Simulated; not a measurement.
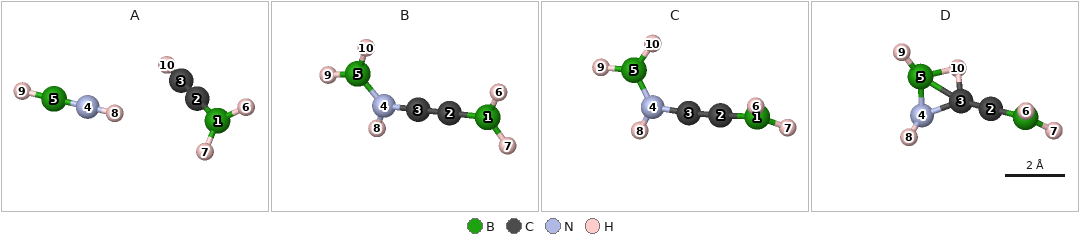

4 geometries from a converged minimum-energy path of C₂H₅B₂N, shuffled. A ball-and-stick model, seen at a tilt.

Theory: RKS PBE0-D4/def2-mTZVP. Run with 5 movable images; climbing image; force threshold 0.05 eV/Å; iteration limit 60; starting path through a guess of the saddle point.

> One of them is the converged climbing image. Which?

D. In order along the path, whose images run from 0 to 6: B (image 0, 0.00 eV), C (image 1, +0.23 eV), D (image 3, +2.82 eV), A (image 6, +1.31 eV). Breaking: B5–H10 (1.19 → 1.41 at the top → 4.04 Å), C3–N4 (1.33 → 1.49 at the top → 3.31 Å). Forming: C3–H10 (2.76 → 1.27 at the top → 1.07 Å).

The run took 6.9 min on 2 threads of Intel(R) Xeon(R) 6975P-C (Granite Rapids), on a shared host, peak memory 0.23 GiB.
